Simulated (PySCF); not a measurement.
Run report: P⁻, atomic calculation

- system: P⁻, configuration 1s2 2s2 2p6 3s2 3p4, multiplicity 3.
- method: unrestricted PBE, aug-cc-pVTZ-DK, spin-free X2C-1e, Gaussian nucleus (PySCF)

### Input file
```python
from pyscf import gto, scf, dft, mp, cc
import basis_set_exchange as bse
mol = gto.M(atom="P 0 0 0", charge=-1, spin=2, symmetry="D2h",
            basis=gto.basis.parse(bse.get_basis("aug-cc-pVTZ-DK", elements=["P"], fmt="nwchem")),
            nucmod="G")
mf = dft.UKS(mol, xc="PBE").sfx2c1e()
mf.irrep_nelec = {'Ag': (3, 3), 'B1u': (2, 1), 'B2u': (2, 2), 'B3u': (2, 1)}
mf.kernel()
```

The script is an equivalent of what the driver set up; the driver started from orbitals of its own, so the log can be shorter than this script's would be, and it computed the properties (radii, ⟨L²⟩, response) afterwards. It held the occupations shell by shell, which the script's counts by irreducible representation don't always enforce.

### Log (extracts)
```
damping factor = 0
level_shift factor = 0
DIIS = <class 'pyscf.scf.diis.CDIIS'>
diis_start_cycle = 1
diis_space = 10
diis_damp = 0
SCF conv_tol = 1e-09
SCF conv_tol_grad = None
number electrons alpha = 9  beta = 7
XC functionals = PBE
    J. P. Perdew, K. Burke, and M. Ernzerhof.,  Phys. Rev. Lett. 77, 3865 (1996)
    J. P. Perdew, K. Burke, and M. Ernzerhof.,  Phys. Rev. Lett. 78, 1396 (1997)
    J. P. Perdew, K. Burke, and M. Ernzerhof.,  Phys. Rev. Lett. 77, 3865 (1996)
    J. P. Perdew, K. Burke, and M. Ernzerhof.,  Phys. Rev. Lett. 78, 1396 (1997)
cycle= 1 E= -341.964284481768  delta_E= -0.00871  |g|= 0.0276  |ddm|= 0.246
cycle= 2 E= -341.964441433202  delta_E= -0.000157  |g|= 0.0135  |ddm|= 0.0901
cycle= 3 E= -341.96446795511  delta_E= -2.65e-05  |g|= 0.0151  |ddm|= 0.0744
cycle= 4 E= -341.964680730319  delta_E= -0.000213  |g|= 0.0012  |ddm|= 0.0334
cycle= 5 E= -341.964683816884  delta_E= -3.09e-06  |g|= 0.000316  |ddm|= 0.00817
cycle= 6 E= -341.964683954879  delta_E= -1.38e-07  |g|= 1.22e-05  |ddm|= 0.000998
cycle= 7 E= -341.964683955093  delta_E= -2.14e-10  |g|= 4.48e-06  |ddm|= 6.57e-05
converged SCF energy = -341.964683955093  <S^2> = 2.0081669  2S+1 = 3.0054397
```

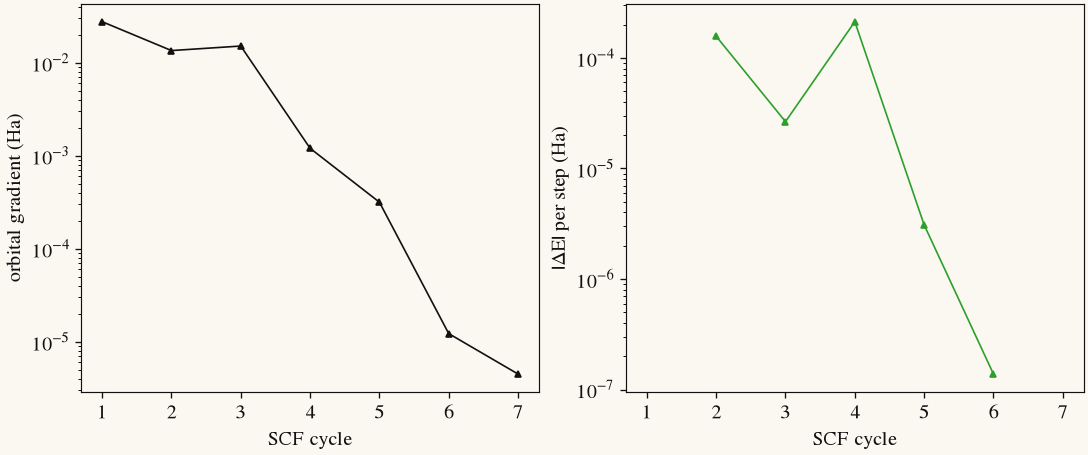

Convergence: orbital gradient and change of the energy from step to step (the smallest changes aren't drawn) against the SCF cycle. The residual falls almost steadily, with no more than small rises or pauses. It goes from 0.028 to 4.5×10⁻⁶ in 7 steps.

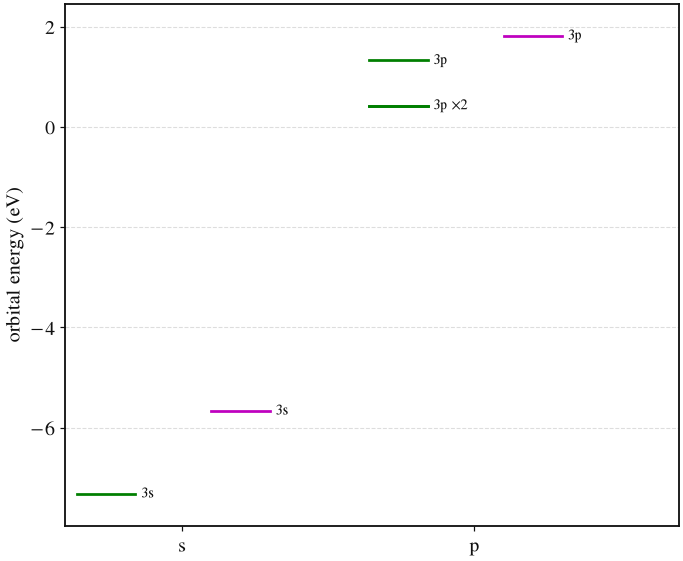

Orbital energies of the mean field, from the top down to −7.32 eV, by angular momentum, α spin at the left of each column and β at the right; ×n counts the orbitals under one label. The highest filled orbital is 3p β at 1.81 eV, the lowest empty one p β at 2.27 eV. A filled level above zero isn't a property of the atom (see the remarks).

### Summary

```
      quantity                                        value
       outcome  converged; a filled orbital lies above zero
  total energy                          −341.964684 hartree
          ⟨S²⟩                                        2.008
          ⟨L²⟩                                         2.04
SCF iterations                                            7
      hardware                    1 CPU thread, shared host
      CPU time                     0.53 s (integrals apart)
```

### Remarks

The highest filled orbital (3p, 1.81 eV) lies above zero. That is common for anions, where the functional's self-interaction leaves the outer electrons unbound; only the finite basis holds them, so such levels depend on it.
